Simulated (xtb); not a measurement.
Geometry relaxation, with input and output: BSiH5O (part 1 of 2)

System: BSiH5O.
Method: GFN2-xTB (xtb 6.7.1).

The geometry comes from this level: GFN2-xTB.

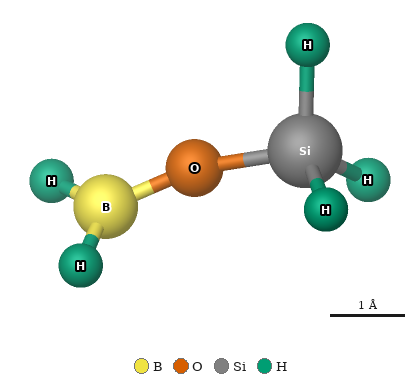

*The input geometry (ball-and-stick view, seen at a tilt).*

Input (coord)
```
$coord
     -0.768835073804      1.631136001732     -2.445872523103  b
      0.278413349941      0.108640354905     -0.793118054505  o
      0.635420409405     -1.295312772125      1.893222117956  si
     -2.559615138544      2.847666091721     -1.895130741342  h
      0.120337759616      1.756878378065     -4.484357888259  h
     -1.246009817533     -0.501174265512      3.765732837587  h
      3.182903506230     -0.574061002139      2.678289939171  h
      0.357385004689     -3.973734992124      1.281234312496  h
$end
```

File .CHRG
```
0
```

File .UHF
```
0
```

Launch command:
```bash
xtb coord --gfn 2 -o tight > xtb.out 2> xtb.err
```

Output
```
* xtb version 6.7.1
   ID    Z sym.   atoms
    1    5 b      1
    2    8 o      2
    3   14 si     3
    4    1 h      4-8

           -------------------------------------------------
          |                Calculation Setup                |
           -------------------------------------------------

          program call               : xtb coord --gfn 2 -o tight
          coordinate file            : coord
          omp threads                :                     1

           -------------------------------------------------
          |                 G F N 2 - x T B                 |
           -------------------------------------------------

      * Hamiltonian:
        H0-scaling (s, p, d)           1.850000    2.230000    2.230000
        zeta-weighting                 0.500000
      * Dispersion:
        s8                             2.700000
        a1                             0.520000
        a2                             5.000000
        s9                             5.000000
      * Repulsion:
        kExp                           1.500000    1.000000
        rExp                           1.000000
      * Coulomb:
        alpha                          2.000000
        third order                    shell-resolved
        anisotropic                    true
        a3                             3.000000
        a5                             4.000000
        cn-shift                       1.200000
        cn-exp                         4.000000
        max-rad                        5.000000

          ...................................................
          :                      SETUP                      :
          :.................................................:
          :  # basis functions                  23          :
          :  # atomic orbitals                  22          :
          :  # shells                           12          :
          :  # electrons                        18          :
          :  max. iterations                   250          :
          :  Hamiltonian                  GFN2-xTB          :
          :  restarted?                      false          :
          :  GBSA solvation                  false          :
          :  PC potential                    false          :
          :  electronic temp.          300.0000000     K    :
          :  accuracy                    1.0000000          :
          :  -> integral cutoff          0.2500000E+02      :
          :  -> integral neglect         0.1000000E-07      :
          :  -> SCF convergence          0.1000000E-05 Eh   :
          :  -> wf. convergence          0.1000000E-03 e    :
          :  Broyden damping             0.4000000          :
          :  net charge                          0          :
          :  unpaired electrons                  0          :
          ...................................................

 iter      E             dE          RMSdq      gap      omega  full diag
   1     -9.5722022 -0.957220E+01  0.993E+00    6.36       0.0  T
   2     -9.7504597 -0.178257E+00  0.660E+00    4.32       1.0  T
   3     -9.7572563 -0.679658E-02  0.321E+00    4.81       1.0  T
   4     -9.7570732  0.183123E-03  0.137E+00    4.54       1.0  T
   5     -9.7616082 -0.453505E-02  0.332E-01    4.87       1.0  T
   6     -9.7619144 -0.306216E-03  0.208E-01    4.80       1.0  T
   7     -9.7619078  0.660651E-05  0.809E-02    4.78       1.0  T
   8     -9.7619161 -0.829205E-05  0.284E-02    4.81       1.2  T
   9     -9.7619218 -0.570053E-05  0.647E-03    4.80       5.5  T
  10     -9.7619219 -0.386589E-07  0.314E-03    4.80      11.3  T
  11     -9.7619219 -0.236626E-07  0.711E-04    4.80      49.7  T
  12     -9.7619219  0.199705E-08  0.599E-04    4.80      59.0  T

   *** convergence criteria satisfied after 12 iterations ***

         #    Occupation            Energy/Eh            Energy/eV
      -------------------------------------------------------------
         1        2.0000           -0.7629915             -20.7621
       ...           ...                  ...                  ...
         3        2.0000           -0.5415089             -14.7352
         4        2.0000           -0.5152139             -14.0197
         5        2.0000           -0.5103178             -13.8865
         6        2.0000           -0.4732998             -12.8791
         7        2.0000           -0.4316160             -11.7449
         8        2.0000           -0.4268948             -11.6164
         9        2.0000           -0.4006919             -10.9034 (HOMO)
        10                         -0.2243859              -6.1059 (LUMO)
        11                         -0.1848552              -5.0302
        12                         -0.1666138              -4.5338
        13                         -0.1650673              -4.4917
        14                         -0.0225092              -0.6125
       ...                                ...                  ...
        22                          0.8749312              23.8081
      -------------------------------------------------------------
                  HL-Gap            0.1763060 Eh            4.7975 eV
             Fermi-level           -0.3125389 Eh           -8.5046 eV

 SCC (total)                   0 d,  0 h,  0 min,  0.002 sec
 SCC setup                      ...        0 min,  0.000 sec (  2.052%)
 Dispersion                     ...        0 min,  0.000 sec (  0.982%)
 classical contributions        ...        0 min,  0.000 sec (  0.365%)
 integral evaluation            ...        0 min,  0.000 sec ( 17.635%)
 iterations                     ...        0 min,  0.001 sec ( 50.655%)
 molecular gradient             ...        0 min,  0.001 sec ( 25.429%)
 printout                       ...        0 min,  0.000 sec (  2.615%)

         :::::::::::::::::::::::::::::::::::::::::::::::::::::
         ::                     SUMMARY                     ::
         :::::::::::::::::::::::::::::::::::::::::::::::::::::
         :: total energy              -9.677971243647 Eh    ::
         :: gradient norm              0.000706232775 Eh/a0 ::
         :: HOMO-LUMO gap              4.797531028609 eV    ::
         ::.................................................::
         :: SCC energy                -9.761920765088 Eh    ::
         :: -> isotropic ES            0.049991416200 Eh    ::
         :: -> anisotropic ES          0.003493239501 Eh    ::
         :: -> anisotropic XC         -0.001175180562 Eh    ::
         :: -> dispersion             -0.003470447281 Eh    ::
         :: repulsion energy           0.083949521441 Eh    ::
         :: add. restraining           0.000000000000 Eh    ::
         :: total charge              -0.000000000000 e     ::
         :::::::::::::::::::::::::::::::::::::::::::::::::::::

      -----------------------------------------------------------
     |                   =====================                   |
     |                        A N C O P T                        |
     |                   =====================                   |
     |               Approximate Normal Coordinate               |
     |                Rational Function Optimizer                |
      -----------------------------------------------------------
      -----------------------------------------------------------
     |                   =====================                   |
     |                        A N C O P T                        |
     |                   =====================                   |
     |               Approximate Normal Coordinate               |
     |                Rational Function Optimizer                |
      -----------------------------------------------------------

          ...................................................
          :                      SETUP                      :
          :.................................................:
          :   optimization level             tight          :
          :   max. optcycles                   200          :
          :   ANC micro-cycles                  20          :
          :   degrees of freedom                18          :
          :.................................................:
          :   RF solver                   davidson          :
          :   write xtbopt.log                true          :
          :   linear?                        false          :
          :   energy convergence         0.1000000E-05 Eh   :
          :   grad. convergence          0.8000000E-03 Eh/α :
          :   maxmium RF displ.          1.0000000          :
          :   Hlow (freq-cutoff)         0.1000000E-01      :
          :   Hmax (freq-cutoff)         5.0000000          :
          :   S6 in model hess.         20.0000000          :
          ...................................................

generating ANC from exact Hessian ...
Using Lindh-Hessian (1995)
 Shifting diagonal of input Hessian by    1.0307231394871601E-002
 Lowest  eigenvalues of input Hessian
    0.000000    0.010000    0.000000    0.000000    0.000000    0.000000
    0.000000    0.010547    0.011001    0.029162    0.032829    0.034163
    0.043522    0.069045    0.070539    0.111634    0.233923    0.322784
 Highest eigenvalues
    0.375513    0.641765    0.658389    0.975373    1.115247    2.235471

........................................................................
.............................. CYCLE    1 ..............................
........................................................................

 iter      E             dE          RMSdq      gap      omega  full diag
   1     -9.7619219 -0.976192E+01  0.210E-05    4.80       0.0  T
   2     -9.7619219 -0.146372E-11  0.137E-05    4.80    2585.2  T
   3     -9.7619219 -0.177636E-12  0.821E-06    4.80    4303.9  T
     SCC iter.                  ...        0 min,  0.000 sec
     gradient                   ...        0 min,  0.001 sec
 * total energy  :    -9.6779712 Eh     change       -0.2863167E-08 Eh
   gradient norm :     0.0007078 Eh/α   predicted     0.0000000E+00 (-100.00%)
   displ. norm   :     0.0187513 α      lambda       -0.3172945E-05
   maximum displ.:     0.0167618 α      in ANC's #3, #2, #13, ...

   *** GEOMETRY OPTIMIZATION CONVERGED AFTER 1 ITERATIONS ***

------------------------------------------------------------------------
 total energy gain   :        -0.0000000 Eh       -0.0000 kcal/mol
 total RMSD          :         0.0000000 a0        0.0000 Å
 total power (kW/mol):        -0.0000075 (step)   -0.0043 (real)
------------------------------------------------------------------------

 ANCopt (total)                0 d,  0 h,  0 min,  0.002 sec
 optimizer setup                ...        0 min,  0.000 sec (  2.224%)
 model hessian                  ...        0 min,  0.000 sec (  9.179%)
 ANC generation                 ...        0 min,  0.000 sec (  2.921%)
 coordinate transformation      ...        0 min,  0.000 sec (  0.492%)
 single point calculation       ...        0 min,  0.001 sec ( 76.258%)
 optimization log               ...        0 min,  0.000 sec (  2.571%)
 hessian update                 ...        0 min,  0.000 sec (  0.026%)
 rational function              ...        0 min,  0.000 sec (  3.929%)

================
 final structure:
================
$coord
       -0.76883507380400        1.63113600173200       -2.44587252310300      b
        0.27841334994100        0.10864035490500       -0.79311805450500      o
        0.63542040940500       -1.29531277212500        1.89322211795600      si
       -2.55961513854400        2.84766609172100       -1.89513074134200      h
        0.12033775961600        1.75687837806500       -4.48435788825900      h
       -1.24600981753300       -0.50117426551200        3.76573283758700      h
        3.18290350623000       -0.57406100213900        2.67828993917100      h
        0.35738500468900       -3.97373499212400        1.28123431249600      h
$end

 Bond Distances (Angstroems)
```

Timing: the xtb run behind this (8 atoms in its input) needed 0.03 s (wall time) on one thread of Intel Xeon 6975P-C (Granite Rapids). The host was shared with other jobs, which can slow a run.
